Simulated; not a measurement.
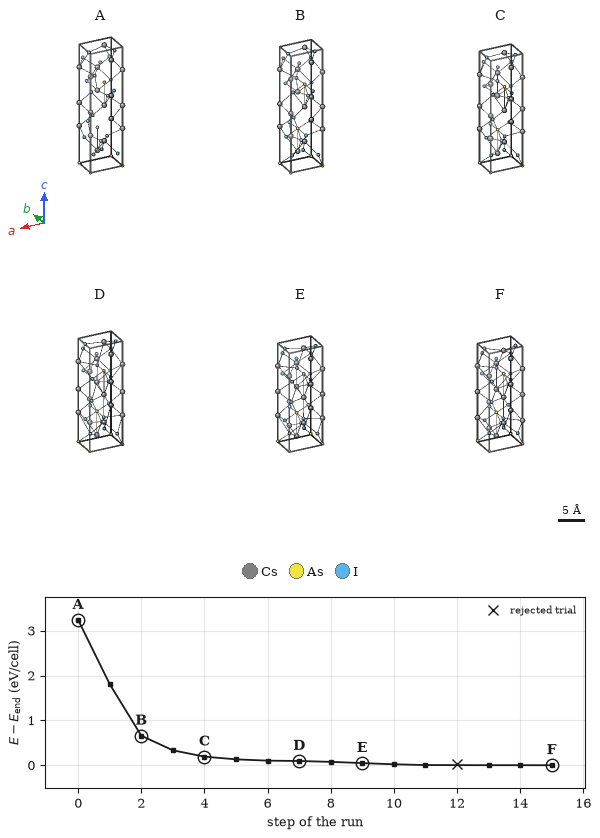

Frames of a relaxation of a crystal of Cs₃AsI₆ (built on the Na3GdBr6-146 type type), marked on the history of the run. A ball-and-stick model of the conventional cell (3 times the calculation's cell), seen from a free direction. Lengths and directions refer to the drawn axes.

Method: DFT, PBEsol, plane waves, PAW. Set-up: plane-wave cutoff 420 eV; k-point mesh 4 × 4 × 4; occupations fermi dirac; smearing width 0.03 eV; no spin polarisation; cell and atoms relaxed; force threshold 0.01 eV/Å; at most 120 steps.

Describe the path.

Answer. The run was cut off at its time limit before the relaxation converged, so the last structure is only a point on the way. A Cs atom moves most relative to the cell: 1.34 Å along −c. Largest moves by element: Cs 1.34 Å, I 0.77 Å, As 0.17 Å. The volume changes by −10.2 %, with a = b 8.873 → 9.240 Å (+4.1 %), c 24.130 → 19.981 Å (−17.2 %). Some distances before and after: Cs–I 6.414 → 3.879 Å, Cs–I 6.329 → 4.821 Å, Cs–I 3.642 → 4.832 Å, As–I 3.442 → 2.855 Å. New bonds form: Cs–I (6.41 → 3.88 Å). Bond angles that change, for instance: I–Cs–I 162.7° → 131.0°, Cs–I–Cs 132.9° → 103.0°, Cs–I–Cs 120.5° → 94.8°. The space group stays R3 (No. 146). After 14 accepted moves (15 points after the start) the energy has fallen by 3.239 eV per cell of the calculation. The largest force component goes from 1.2 to 0.012 eV/Å. Pressure: −0.92 GPa at the start and 0.01 GPa at the end. The line search rejected the trial step at point 12 of the run. From step 0 to 2: I atoms move most (0.38 Å), volume −4.7 %, energy −2.581 eV per cell of the calculation. From step 2 to 4: a Cs atom moves most (0.31 Å), volume −2.3 %, energy −0.467 eV per cell of the calculation. From step 4 to 7: a Cs atom moves most (0.42 Å), volume −2.5 %, energy −97.2 meV per cell of the calculation. From step 7 to 9: a Cs atom moves most (0.32 Å), volume −2.3 %, energy −46.5 meV per cell of the calculation. From step 9 to 15: a Cs atom moves most (0.46 Å), volume +1.2 %, energy −47.9 meV per cell of the calculation.

```tsv
step	E − E(0), meV/atom	largest force component, eV/Å	pressure, GPa	volume, Å³/atom	note
0	0.00	1.1628	-0.92	54.839	
1	-143.21	1.0152	-0.99	53.805	
2	-258.07	0.6115	-0.40	52.274	
3	-290.65	0.3387	0.70	51.528	
4	-304.75	0.1896	0.34	51.066	
5	-310.80	0.1220	-0.06	51.115	
6	-313.69	0.0422	0.04	50.151	
7	-314.47	0.0446	0.03	49.799	
8	-316.41	0.0732	0.02	49.212	
9	-319.12	0.1119	0.06	48.640	
10	-321.83	0.1047	0.08	48.345	
11	-323.51	0.0279	0.06	48.544	
12	-322.17	0.1563	-0.15	49.729	rejected
13	-323.84	0.0137	0.01	48.929	
14	-323.83	0.0210	-0.01	49.276	
15	-323.91	0.0121	0.01	49.247
```

Timing: the PBEsol relaxation behind this (10 atoms in its input) was stopped at its time limit after 5.7 min of wall time on 4 threads of Arm Neoverse V1, with a peak memory of 1.7 GiB. Launch command: `dft run input.yaml --threads 4 --pin off --max-ram 4608MiB --backend cpu --events-out ev --progress --plain --runs-dir out`. The host was shared, so the time is rough. The program was a development build.
